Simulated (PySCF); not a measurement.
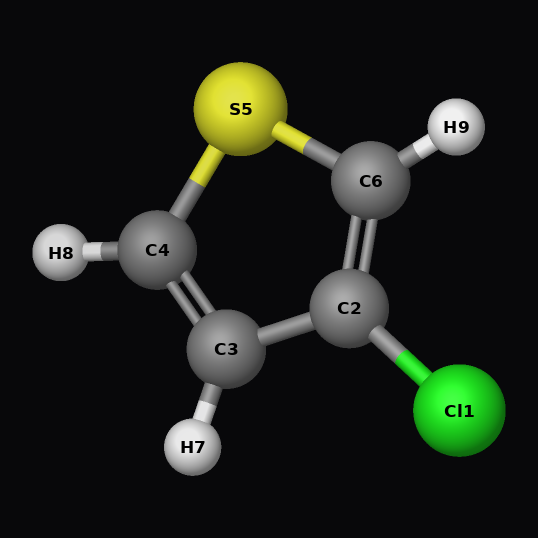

Computed geometry: PBE0-D3(BJ)/def2-SVP optimisation. No frequency run is at hand to confirm it as a minimum.

Which atoms are bonded, and how long are the bonds?

```
  bond  length (Å)     order
Cl1–C2       1.722    single
 C2–C3       1.425  aromatic
 C2–C6       1.370  aromatic
 C3–C4       1.368  aromatic
 C3–H7       1.090    single
 C4–S5       1.717  aromatic
 C4–H8       1.089    single
 S5–C6       1.716  aromatic
 C6–H9       1.088    single
```

Timing: the PBE0-D3(BJ)/def2-SVP geometry optimisation behind this (9 atoms in its input) took 33 s (wall time) on one thread of Arm Neoverse V1, with a peak memory of 0.44 GiB. The host was shared with other jobs, which can slow a run.
